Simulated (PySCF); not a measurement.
C₇H₉N (SMILES CC=C=C[C@H](C)C#N)

```xyz
17

C     3.0342   -0.4922    0.6021
C     2.1689   -0.0554   -0.5407
C     0.8880   -0.2457   -0.6081
C    -0.3962   -0.4248   -0.6437
C    -1.3937    0.5799   -0.1041
C    -2.4080   -0.0911    0.8293
C    -2.0812    1.1770   -1.2277
N    -2.6263    1.6254   -2.1272
H     3.7989   -1.1829    0.2482
H     3.5385    0.3709    1.0360
H     2.4438   -0.9830    1.3718
H     2.6786    0.4404   -1.3583
H    -0.8264   -1.3116   -1.0908
H    -0.8588    1.3760    0.4275
H    -3.1212    0.6398    1.2049
H    -1.8902   -0.5433    1.6726
H    -2.9559   -0.8673    0.2983
```

Geometry: GFN2-xTB.

Level of theory: PBE0/def2-SVPD, SCF density, gas phase (PySCF 2.14.0).

Predict the electron density and electron localisation function between the atoms.

C–C (1.30 Å): ρ is about 2.4 e/Å³ halfway; the ELF peaks at about 0.90 between the atoms; a multiple bond.
C–H (1.08 Å): ρ at the midpoint is about 2 e/Å³; the ELF climbs to about 1 towards the hydrogen, as it does in any bond to H: an ordinary covalent bond to hydrogen.
C–C (1.52 Å): ρ at the midpoint is about 1.7 e/Å³; the ELF peaks at about 0.95 between the atoms, as expected for a covalent bond.

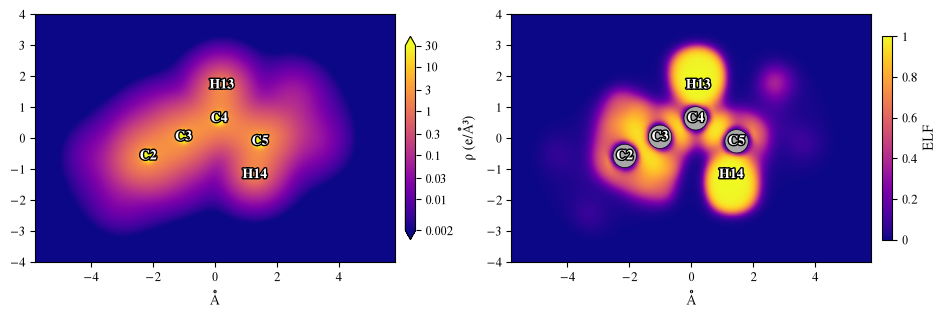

Computed electron density and electron localisation function on the plane of atoms C5, C4 and H13, in this order. Grey discs cover the atomic cores in the ELF map. 

The TDDFT PBE0/def2-SVPD run behind this (17 atoms in its input) took 2 min (wall time) on one thread (processor not recorded).
